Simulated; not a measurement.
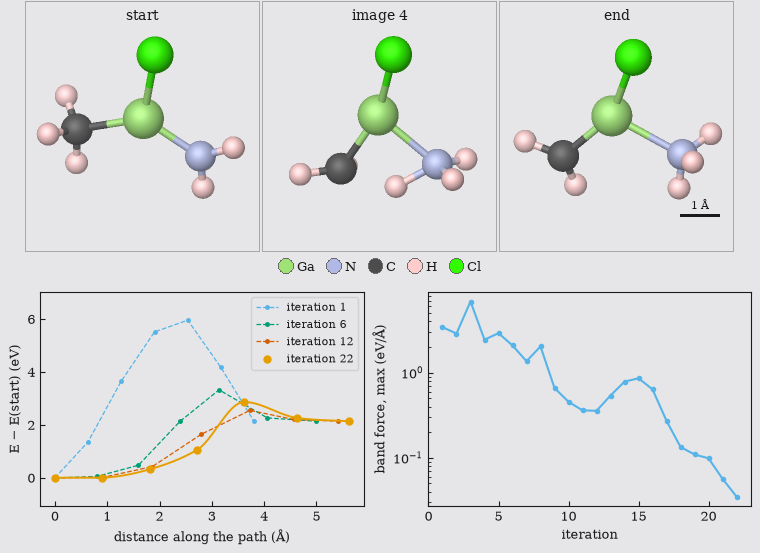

A search for the minimum-energy path of CH5ClGaN by the nudged elastic band. Images are numbered from 0 (start) to 6 (end). The plot follows the band through its iterations. The picture is a ball-and-stick view, seen from a free direction.

Computed with RKS PBE0-D4/def2-SVP. Settings: 5 movable images; climbing image.

### Did the band converge, and can the barrier be trusted?

The run is converged, with reservations. The band converged in 22 iterations. The largest component of the band force went from 3.4 to 0.035 eV/Å. The climbing image converged on the top of the path. The largest force component is 0.44 eV/Å at the start and 0.33 eV/Å at the end; unless such forces sit on atoms held in place, that end is no minimum, and the barrier measured from it can be far off. The first iteration put the highest image at 5.96 eV. The energy climbs by 2.87 eV to image 4 and then falls by 0.73 eV, so the end point sits at +2.15 eV.

The run took 3.7 min on 4 threads of Arm Neoverse V1 (shared host).
